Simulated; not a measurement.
# Equilibrium of C3H5F + SnH3F ⇌ C3H6 + SnH2F2 at process temperatures

Species: C3H5F `FC1CC1`, singlet; SnH3F `[F][SnH3]`, singlet; C3H6 (cyclopropane) `C1CC1`, singlet; SnH2F2 `[F][SnH2][F]`, singlet. The partners trade F for H: C–F and Sn–H bonds give way to C–H and Sn–F.

The electronic reaction energy at CCSD(T)/def2-TZVPP is -138.5 kJ/mol. Shapes: PBE0-D4/def2-TZVP. Programs: an electronic-structure code. Enthalpy and entropy come from rigid-rotor, harmonic-oscillator sums on unscaled PBE0-D4/def2-TZVP wavenumbers, ideal gases at 1 bar. Symmetry numbers: C3H5F 1, SnH3F 3, C3H6 6, SnH2F2 2. R = 8.3145 J/(mol K).

| T (K) | ΔH (kJ/mol) | ΔS (J/(mol K)) |
| --- | --- | --- |
| 700 | -130.3 | -8.9 |
| 1000 | ? | ? |
| 1300 | -132.3 | -11.0 |

Problem. Work out ln K at 700 and 1300 K, and from these estimate it at 1000 K.

Solution. 
1. 700 K: ΔG = -130.3 − 700 × (-8.9)/1000 = -124.1 kJ/mol; ln K = −ΔG/RT = +21.32.
2. 1300 K: ΔG = -132.3 − 1300 × (-11.0)/1000 = -118.0 kJ/mol; ln K = −ΔG/RT = +10.92.
3. Slope against 1000/T: (+10.92 − (+21.32))/(0.7692 − 1.4286) = +15.77, that is −ΔH/R with ΔH near -131 kJ/mol.
4. 1000 K: ln K = +21.32 + (+15.77) × (1.0000 − 1.4286) = +14.56.

The full sums give ΔH = -131.3 kJ/mol, ΔS = -10.1 J/(mol K), ΔG = -121.2 kJ/mol and ln K = +14.58 at 1000 K, so the line is off by -0.02 in ln K; without rounding the miss is -0.02, from the change of ΔH with temperature. The products are favoured over this whole range. An error of 10 kJ/mol in the energy moves ln K by 1.2 at 1000 K. Soft modes are treated as harmonic, which can err either way at these temperatures; the lowest are those of SnH2F2 (178 cm⁻¹). For atoms past krypton def2 sets carry core potentials with scalar relativity. Outer-core shells of Sn are correlated, in sets that cover them unevenly.

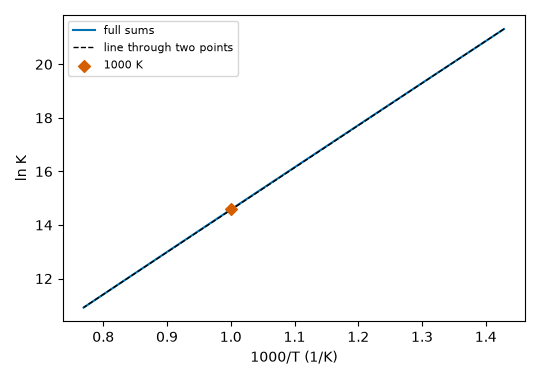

The van 't Hoff plot.

Wall time of the runs with 5 to 9 atoms in the input: CCSD(T)/def2-TZVPP single point (4 runs), 5.5 to 32 s each; PBE0-D4/def2-TZVP vibrational analysis (4 runs), 9.5 to 75 s each. They ran on 2 threads (processor not recorded). The times give a sense of scale, and aren't a controlled comparison. The program was a development build.
